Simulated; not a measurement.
**Molecular dynamics, with input and output: C$_{13}$H$_{11}$IO$_{3}$S (part 4 of 4)**

C$_{13}$H$_{11}$IO$_{3}$S (dibenziodolium mesylate), SMILES CS(=O)(=O)[O-].c1ccc2c(c1)[I+]c1ccccc1-2; RKS revPBE-d4/def2-SVP. The geometry comes from this level: PBE-D4/def2-SVP.

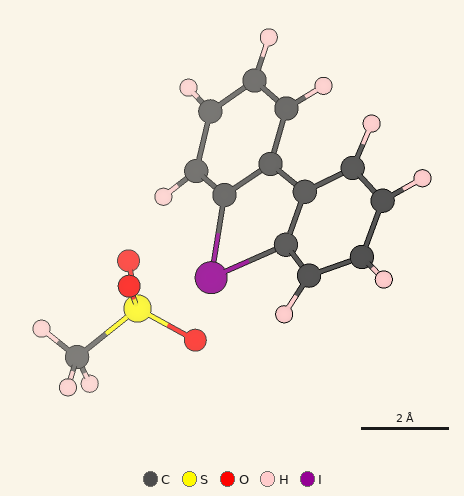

The geometry at step 22 of the log (ball-and-stick view, seen at a tilt).

**Trajectory as extended XYZ, continued**
```
29
Properties=species:S:1:pos:R:3:forces:R:3 step=19 time_fs=19.0 energy=-38712.30564 temperature=303.4
C    -5.2396    0.8352   -1.5271    0.4153   1.3001  -0.3076
S    -3.4148    0.6384   -1.5563    1.3598  -0.0285  -1.9083
O    -2.9918    1.8220   -2.4524   -0.4292  -1.7332   1.4058
O    -2.9101    0.7722   -0.0872   -0.4058   1.0189   0.6986
O    -2.9956   -0.7639   -1.9516   -0.8678   1.0050  -0.4056
H    -5.6405    0.4233   -2.4656    0.2157   0.2392  -0.4457
H    -5.6770    0.2233   -0.7590   -0.3040  -0.3659   1.1383
H    -5.4333    1.9651   -1.4242    0.1066  -1.4402  -0.0256
C     1.0135    2.6752   -1.3465   -0.7148   0.5620  -1.0468
C     2.3509    2.3963   -1.0571   -0.5249  -1.2583   0.2209
C     2.5727    1.1983   -0.3803    0.9900  -0.1333   0.2260
C     1.5192    0.4156    0.1319    0.2846  -1.3533   0.2555
C     0.1496    0.7223   -0.1897    1.8910   0.5427   0.0646
C    -0.1024    1.8366   -1.0069    1.4253  -0.2075   0.7401
I    -1.2001   -0.6647    0.7182    0.5712   0.0029  -0.2605
C     0.7457   -1.5642    1.3582   -1.3153   1.2744  -0.4197
C     0.8146   -2.6515    2.1967    0.0270  -2.3084   0.5996
C     2.0383   -3.3201    2.4208    2.1919   2.6721  -1.2664
C     3.2496   -2.5718    1.9395   -2.4180  -2.1205   1.2878
C     3.1317   -1.3639    1.3217   -3.6763   0.3050  -0.8548
C     1.8217   -0.8309    0.8958    1.5413   0.2110   0.4095
H     0.9025    3.5419   -2.0282   -0.7033  -0.1225   0.2134
H     3.2185    2.9236   -1.4700   -0.1911   0.4356  -0.0086
H     3.6313    0.8541   -0.3088   -0.5403  -0.0440   0.3619
H    -1.0875    1.9879   -1.3865   -1.1448   0.6238  -0.4825
H    -0.1228   -3.0777    2.5874    0.0071  -0.1513   0.0526
H     2.2211   -4.2482    2.9541   -0.4315  -0.3784   0.3269
H     4.2677   -2.9250    2.0987    0.2053  -0.4479   0.3476
H     4.0267   -0.8791    1.1959    2.4351   1.9006  -0.9169
29
Properties=species:S:1:pos:R:3:forces:R:3 step=20 time_fs=20.0 energy=-38712.42105 temperature=333.8
C    -5.2409    0.8383   -1.5383    0.3294   0.7001  -0.0645
S    -3.4158    0.6390   -1.5555    1.4603  -0.0989  -2.0611
O    -2.9910    1.8258   -2.4560   -0.4701  -1.8557   1.5232
O    -2.9141    0.7747   -0.0849   -0.4197   0.9897   0.6420
O    -2.9938   -0.7666   -1.9532   -0.9074   1.1897  -0.3205
H    -5.6393    0.4216   -2.4768    0.2284   0.2101  -0.3843
H    -5.6915    0.2408   -0.7516   -0.1398  -0.1705   0.8064
H    -5.4216    1.9538   -1.4492    0.0119  -0.9790   0.0166
C     1.0172    2.6793   -1.3525   -0.9214   0.2378  -0.7279
C     2.3495    2.3910   -1.0536   -0.5358  -0.8599  -0.0206
C     2.5754    1.1999   -0.3860    0.5242  -0.5387   0.6355
C     1.5214    0.4096    0.1350    0.3877  -1.0453  -0.0116
C     0.1532    0.7270   -0.1907    1.8719   0.3493   0.0939
C    -0.1046    1.8346   -1.0127    1.3623   0.0794   0.6166
I    -1.2014   -0.6662    0.7207    0.6292   0.0759  -0.2902
C     0.7468   -1.5568    1.3601   -1.5323   0.6202  -0.0311
C     0.8166   -2.6565    2.2007   -0.0169  -1.7026   0.2784
C     2.0486   -3.3142    2.4116    1.7687   2.3467  -0.9447
C     3.2476   -2.5724    1.9341   -1.8613  -2.1317   1.2381
C     3.1307   -1.3653    1.3241   -3.1314   0.7253  -1.0909
C     1.8220   -0.8375    0.8978    1.7119   0.6055   0.2625
H     0.9111    3.5631   -2.0014   -0.7393  -0.0061   0.0368
H     3.2181    2.9307   -1.4456   -0.1628   0.4430  -0.0443
H     3.6271    0.8773   -0.2910   -0.2150  -0.1950   0.3405
H    -1.1031    2.0007   -1.3752   -0.8261   0.5388  -0.3840
H    -0.1327   -3.0524    2.6009    0.1642  -0.2553   0.0544
H     2.2225   -4.2302    2.9686   -0.3698  -0.4057   0.2787
H     4.2823   -2.9103    2.0647   -0.0602  -0.4998   0.4077
H     4.0443   -0.8938    1.1774    1.8593   1.6326  -0.8557
29
Properties=species:S:1:pos:R:3:forces:R:3 step=21 time_fs=21.0 energy=-38712.55910 temperature=370.4
C    -5.2419    0.8421   -1.5495    0.1781  -0.3600   0.2911
S    -3.4163    0.6396   -1.5553    1.5187  -0.1822  -2.1149
O    -2.9905    1.8285   -2.4587   -0.4841  -1.9167   1.5912
O    -2.9184    0.7778   -0.0822   -0.4336   0.9499   0.5581
O    -2.9924   -0.7686   -1.9551   -0.9308   1.3372  -0.2483
H    -5.6360    0.4219   -2.4916    0.2453   0.1845  -0.2467
H    -5.7073    0.2567   -0.7366    0.1231   0.1244   0.2612
H    -5.4098    1.9331   -1.4741   -0.1200  -0.1646   0.0759
C     1.0202    2.6836   -1.3591   -1.0970  -0.0862  -0.4167
C     2.3477    2.3849   -1.0501   -0.5084  -0.3629  -0.3151
C     2.5785    1.2011   -0.3912    0.0165  -0.9396   1.0213
C     1.5239    0.4027    0.1381    0.4981  -0.7046  -0.2869
C     0.1583    0.7320   -0.1915    1.8121   0.1432   0.1234
C    -0.1058    1.8328   -1.0179    0.9173   0.4356   0.3804
I    -1.2028   -0.6677    0.7232    0.6803   0.1548  -0.3194
C     0.7468   -1.5490    1.3620   -1.7028  -0.0670   0.3778
C     0.8185   -2.6629    2.2049   -0.0842  -1.0064  -0.0906
C     2.0603   -3.3065    2.4016    1.2546   1.7282  -0.4325
C     3.2441   -2.5747    1.9297   -1.0935  -1.9809   1.0927
C     3.1273   -1.3661    1.3256   -1.6042   1.4606  -1.4458
C     1.8237   -0.8437    0.9001    1.7495   0.9622   0.1141
H     0.9125    3.5843   -1.9742   -0.7351   0.0957  -0.1122
H     3.2162    2.9420   -1.4216   -0.1817   0.3938  -0.0476
H     3.6208    0.8987   -0.2699    0.1671  -0.3347   0.3266
H    -1.1266    2.0186   -1.3675   -0.1617   0.3580  -0.1679
H    -0.1410   -3.0296    2.6149    0.3176  -0.3611   0.0530
H     2.2203   -4.2161    2.9857   -0.3124  -0.2403   0.1013
H     4.2963   -2.9003    2.0346   -0.4092  -0.5104   0.4527
H     4.0797   -0.8929    1.1507    0.3802   0.8893  -0.5764
29
Properties=species:S:1:pos:R:3:forces:R:3 step=22 time_fs=22.0 energy=-38712.56800 temperature=373.8
C    -5.2427    0.8456   -1.5605    0.0611  -1.5444   0.6119
S    -3.4164    0.6401   -1.5558    1.5346  -0.2587  -2.0812
O    -2.9903    1.8300   -2.4604   -0.4732  -1.9255   1.6144
O    -2.9230    0.7814   -0.0792   -0.4449   0.8992   0.4518
O    -2.9916   -0.7697   -1.9571   -0.9367   1.4414  -0.1898
H    -5.6303    0.4240   -2.5088    0.2534   0.1554  -0.0781
H    -5.7219    0.2738   -0.7190    0.3695   0.3665  -0.2828
H    -5.3991    1.9109   -1.4982   -0.2588   0.8236   0.1319
C     1.0222    2.6877   -1.3660   -1.2470  -0.3401  -0.1601
C     2.3455    2.3786   -1.0469   -0.4507   0.1876  -0.6253
C     2.5817    1.2016   -0.3956   -0.3786  -1.3231   1.3631
C     1.5269    0.3953    0.1410    0.5959  -0.3583  -0.5505
C     0.1648    0.7371   -0.1923    1.7089  -0.0568   0.1430
C    -0.1063    1.8313   -1.0229    0.4048   0.7891   0.1619
I    -1.2041   -0.6691    0.7257    0.7231   0.2386  -0.3476
C     0.7454   -1.5413    1.3642   -1.7914  -0.7117   0.7534
C     0.8204   -2.6701    2.2091   -0.1402  -0.2814  -0.4709
C     2.0730   -3.2973    2.3913    0.6260   0.9322   0.2073
C     3.2398   -2.5786    1.9262   -0.2550  -1.6101   0.8260
C     3.1226   -1.3657    1.3259   -0.0807   1.9775  -1.7596
C     1.8267   -0.8490    0.9024    1.6389   1.2471  -0.0141
H     0.9070    3.6064   -1.9481   -0.6867   0.1207  -0.1959
H     3.2125    2.9570   -1.3981   -0.2343   0.2955  -0.0291
H     3.6162    0.9168   -0.2457    0.4636  -0.4225   0.3074
H    -1.1516    2.0400   -1.3615    0.5352   0.1338   0.0459
H    -0.1462   -3.0102    2.6295    0.4377  -0.4678   0.0548
H     2.2151   -4.2043    3.0038   -0.2426   0.0181  -0.1537
H     4.3064   -2.8953    2.0088   -0.7087  -0.5109   0.4946
H     4.1187   -0.8835    1.1185   -1.0231   0.1850  -0.2286
29
Properties=species:S:1:pos:R:3:forces:R:3 step=23 time_fs=23.0 energy=-38712.48140 temperature=351.5
C    -5.2435    0.8478   -1.5710    0.0084  -2.3471   0.8307
S    -3.4160    0.6406   -1.5568    1.5090  -0.3092  -1.9750
O    -2.9903    1.8304   -2.4612   -0.4399  -1.8925   1.5971
O    -2.9278    0.7856   -0.0758   -0.4508   0.8371   0.3298
O    -2.9914   -0.7700   -1.9592   -0.9237   1.4961  -0.1453
H    -5.6222    0.4276   -2.5268    0.2390   0.1129   0.0727
H    -5.7330    0.2944   -0.7042    0.5234   0.4737  -0.6788
H    -5.3909    1.8966   -1.5210   -0.3458   1.5703   0.1569
C     1.0233    2.6917   -1.3730   -1.3761  -0.4794   0.0210
C     2.3430    2.3724   -1.0442   -0.3840   0.7241  -0.9045
C     2.5845    1.2010   -0.3989   -0.5280  -1.6645   1.6535
C     1.5303    0.3876    0.1434    0.6670  -0.0300  -0.7857
C     0.1727    0.7422   -0.1930    1.5600  -0.2336   0.1429
C    -0.1064    1.8305   -1.0277    0.0500   1.0696   0.0403
I    -1.2053   -0.6706    0.7282    0.7565   0.3269  -0.3749
C     0.7425   -1.5341    1.3670   -1.7699  -1.2552   1.0540
C     0.8222   -2.6775    2.2129   -0.1556   0.4167  -0.8324
C     2.0862   -3.2875    2.3811   -0.1270   0.1049   0.8782
C     3.2352   -2.5837    1.9234    0.5346  -1.0129   0.4457
C     3.1178   -1.3637    1.3249    0.9952   2.0851  -1.9271
C     1.8311   -0.8534    0.9047    1.3712   1.4345  -0.1023
H     0.8948    3.6296   -1.9239   -0.5938   0.0341  -0.2041
H     3.2065    2.9749   -1.3748   -0.2913   0.1691  -0.0053
H     3.6159    0.9309   -0.2186    0.5443  -0.4294   0.2572
H    -1.1715    2.0627   -1.3550    1.0425  -0.0801   0.1899
H    -0.1473   -2.9953    2.6445    0.5020  -0.5705   0.0644
H     2.2076   -4.1923    3.0205   -0.1472   0.2473  -0.4051
H     4.3098   -2.8952    1.9878   -0.8592  -0.5199   0.5333
H     4.1480   -0.8723    1.0841   -1.9111  -0.2780   0.0729
29
Properties=species:S:1:pos:R:3:forces:R:3 step=24 time_fs=24.0 energy=-38712.42782 temperature=337.2
C    -5.2443    0.8481   -1.5808    0.0017  -2.2973   0.9314
S    -3.4151    0.6409   -1.5585    1.4437  -0.3201  -1.8104
O    -2.9906    1.8296   -2.4610   -0.3860  -1.8259   1.5418
O    -2.9329    0.7903   -0.0723   -0.4483   0.7642   0.1990
O    -2.9917   -0.7694   -1.9614   -0.8909   1.4970  -0.1148
H    -5.6118    0.4322   -2.5440    0.1944   0.0507   0.1708
H    -5.7390    0.3195   -0.6959    0.5544   0.4274  -0.8610
H    -5.3861    1.8972   -1.5424   -0.3273   1.6279   0.1382
C     1.0233    2.6952   -1.3800   -1.4814  -0.5082   0.1399
C     2.3401    2.3668   -1.0422   -0.3312   1.1692  -1.1074
C     2.5870    1.1990   -0.4008   -0.4048  -1.9125   1.8835
C     1.5342    0.3798    0.1452    0.7041   0.2616  -0.9796
C     0.1819    0.7470   -0.1935    1.3645  -0.3751   0.1166
C    -0.1065    1.8305   -1.0324   -0.0586   1.2303   0.0393
I    -1.2065   -0.6720    0.7306    0.7805   0.4193  -0.4013
C     0.7382   -1.5279    1.3707   -1.6259  -1.6611   1.2549
C     0.8239   -2.6845    2.2160   -0.1192   1.0428  -1.1501
C     2.0993   -3.2775    2.3717   -0.9778  -0.6315   1.4872
C     3.2310   -2.5897    1.9209    1.1908  -0.2387  -0.0108
C     3.1139   -1.3600    1.3223    1.6199   1.8379  -1.9359
C     1.8366   -0.8566    0.9070    0.9484   1.5110  -0.1373
H     0.8770    3.6531   -1.9016   -0.4624  -0.1485  -0.1590
H     3.1978    2.9944   -1.3516   -0.3208   0.0418   0.0083
H     3.6209    0.9409   -0.1890    0.3778  -0.3584   0.1560
H    -1.1814    2.0846   -1.3468    1.2739  -0.2474   0.2495
H    -0.1436   -2.9858    2.6602    0.5018  -0.6614   0.0821
H     2.1987   -4.1780    3.0332   -0.0273   0.3597  -0.5819
H     4.3049   -2.9000    1.9719   -0.8102  -0.5439   0.5625
H     4.1589   -0.8638    1.0504   -2.2841  -0.5106   0.2886
29
Properties=species:S:1:pos:R:3:forces:R:3 step=25 time_fs=25.0 energy=-38712.46824 temperature=347.9
C    -5.2451    0.8466   -1.5899    0.0532  -1.3827   0.8842
S    -3.4138    0.6412   -1.5607    1.3394  -0.2873  -1.5966
O    -2.9912    1.8277   -2.4599   -0.3126  -1.7291   1.4497
O    -2.9383    0.7955   -0.0687   -0.4358   0.6812   0.0649
O    -2.9926   -0.7679   -1.9636   -0.8385   1.4427  -0.0980
H    -5.5996    0.4373   -2.5597    0.1214  -0.0285   0.2061
H    -5.7398    0.3487   -0.6958    0.4565   0.2421  -0.8075
H    -5.3843    1.9135   -1.5624   -0.2123   0.9667   0.0951
C     1.0220    2.6983   -1.3869   -1.5504  -0.4742   0.2297
C     2.3369    2.3621   -1.0411   -0.3084   1.4548  -1.2013
C     2.5890    1.1955   -0.4013   -0.1073  -1.9972   2.0270
C     1.5387    0.3723    0.1462    0.7049   0.5024  -1.1231
C     0.1922    0.7516   -0.1939    1.1239  -0.4748   0.0612
C    -0.1066    1.8315   -1.0372    0.0964   1.2452   0.1561
I    -1.2076   -0.6734    0.7330    0.7956   0.5151  -0.4266
C     0.7327   -1.5231    1.3753   -1.3670  -1.9146   1.3469
C     0.8254   -2.6907    2.2182   -0.0422   1.5619  -1.4014
C     2.1116   -3.2680    2.3634   -1.8570  -1.1902   1.9598
C     3.2278   -2.5959    1.9184    1.6544   0.6234  -0.4883
C     3.1112   -1.3549    1.3181    1.8597   1.3339  -1.8065
C     1.8428   -0.8585    0.9091    0.3908   1.4766  -0.1148
H     0.8548    3.6753   -1.8808   -0.3060  -0.3685  -0.1008
H     3.1860    3.0143   -1.3284   -0.2999  -0.0610   0.0027
H     3.6295    0.9475   -0.1579    0.0542  -0.2434   0.0089
H    -1.1791    2.1041   -1.3361    1.2112  -0.3450   0.2312
H    -0.1351   -2.9827    2.6767    0.4456  -0.7300   0.1020
H     2.1896   -4.1602    3.0404    0.1044   0.3147  -0.6404
H     4.2923   -2.9101    1.9613   -0.5570  -0.5824   0.5752
H     4.1480   -0.8601    1.0195   -2.2174  -0.5515   0.4045
```

**Key numbers**

| quantity | value |
| --- | --- |
| outcome | finished |
| mean temperature over the second half | 342 K |
| trajectory | 25 steps, 25 fs |
| ensemble | nve |
| temperature in the input | 700 K |
| time step | 1 fs |
| potential energy (last step) | −38712.4683 eV |
| mean-field energy (last step) | −38708.9056 eV |
| dispersion energy (last step) | −3.5628 eV |
| SCF solution under orbital rotations (last step) | stable |
| largest force (length of the vector) (last step) | 2.951 eV/Å |
| dipole moment (last step) | 6.07 D |
| hardware | 2 CPU threads and a GPU, shared host |
| wall time | 2.3 min (CPU time 2.8 min) |
| peak memory | 1 GiB |

**Remarks**

So short a trajectory is not equilibrated.

Hardware: one NVIDIA H100 GPU, with 2 threads of AMD EPYC 7R13. The machine and GPU were shared, and the program was a development build.
